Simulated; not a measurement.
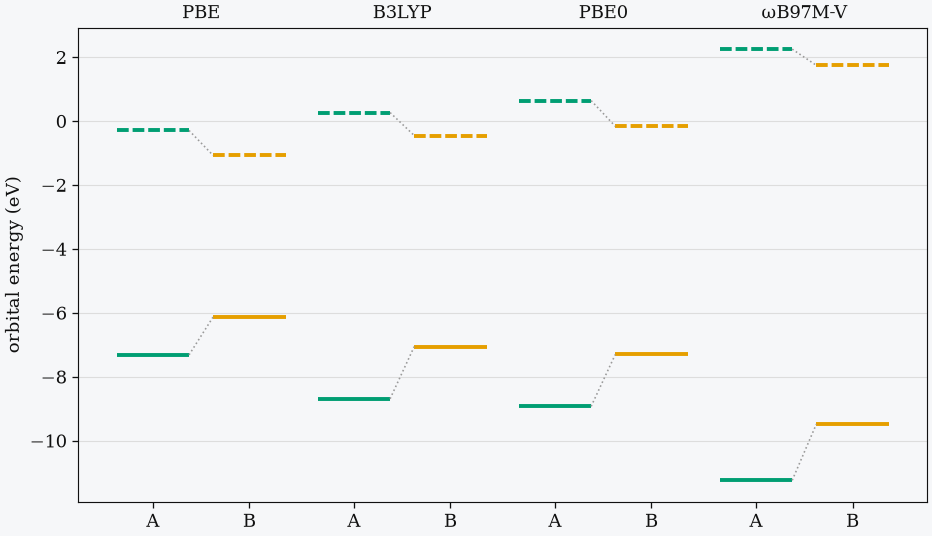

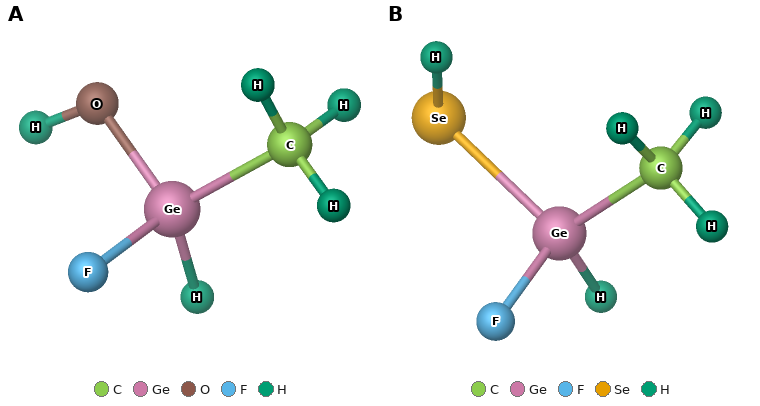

One change: A, CH₅FGeO (SMILES [CH3][Ge@H]([OH])[F]), becomes B, CH₅FGeSe (SMILES [CH3][Ge@@H]([F])[SeH]). OH on Ge is replaced by SeH. HOMO (solid) and LUMO (dashed) computed in def2-TZVPP at PBE0-D4/def2-TZVP geometries, both minima by their frequencies, gas phase. Empty levels above zero depend strongly on the basis.

> What does the change do to HOMO and LUMO?

PBE: the HOMO rises by 1.19 eV, the LUMO falls by 0.78 eV, and the separation goes from 7.02 to 5.05 eV. B3LYP: the HOMO rises by 1.63 eV, the LUMO falls by 0.72 eV, and the separation goes from 8.96 to 6.61 eV. PBE0: the HOMO rises by 1.62 eV, the LUMO falls by 0.80 eV, and the separation goes from 9.57 to 7.14 eV. ωB97M-V: the HOMO rises by 1.76 eV, the LUMO falls by 0.51 eV, and the separation goes from 13.49 to 11.23 eV.

> Do the functionals agree on the effect?

They agree on the direction for both levels; the HOMO shift lies between 1.19 and 1.76 eV and the LUMO shift between −0.80 and −0.51 eV, while the separations themselves differ by up to 6.5 eV between functionals.
